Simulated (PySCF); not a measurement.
**GaBr: density, localisation and related maps**

```
atom   x (Å)   y (Å)    z (Å)
  Ga  0.0000  0.0000  -1.2704
  Br  0.0000  0.0000   1.1096
```

Level of theory: PBE0/cc-pVTZ(-PP), non-relativistic Hamiltonian with scalar-relativistic core potentials where named, at a bond length of 2.380 Å in PySCF.

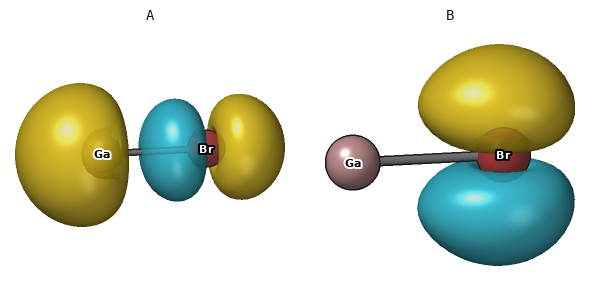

Figure 1. Two frontier orbitals, each drawn at the value that holds 80 % of its norm (yellow and cyan are the two phases), in no order; of a degenerate pair one member is drawn.

Name the orbitals and rank them from lowest to highest energy.

Orbital B: π, occupied, −8.10 eV; mainly on Br (95 %).
Orbital A: σ, occupied, −7.33 eV; shared between the atoms (Ga 55 %, Br 45 %).

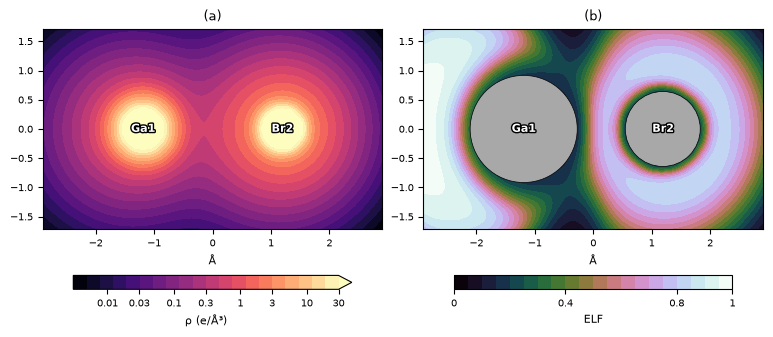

Figure 2. (a) total electron density; (b) electron localisation function on a plane that holds the molecular axis. Grey discs cover the atomic cores in the ELF map.

Read the bonding off the picture.

- The plane passes through Ga and Br nuclei.
- Ga–Br (2.38 Å): ρ at the midpoint is about 0.55 e/Å³, with its minimum of 0.49 e/Å³ about 1.0 Å from Ga; the ELF peaks at about 0.75 in the valence shell of Br, 1.0 Å from its nucleus, and is about 0.60 at the midpoint.
- The ELF also peaks beside Br2, away from the bonds: lone-pair regions.

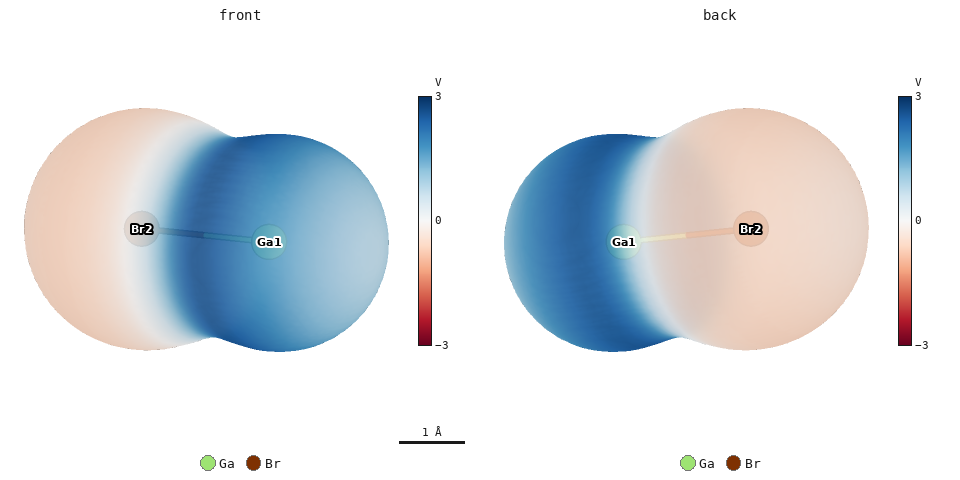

Figure 3. The molecular electrostatic potential painted on the density surface at 0.004 e/bohr³, seen from the front and from behind; red is negative and blue positive.

Which sites attract a positive test charge, and which a negative one?

A positive charge is drawn to the negative regions and a negative charge to the positive ones. The most negative region (about −0.6 V, or −14 kcal/mol for a unit charge) lies over Br2, the most positive (about +2.6 V, or +60 kcal/mol for a unit charge) over Ga1.
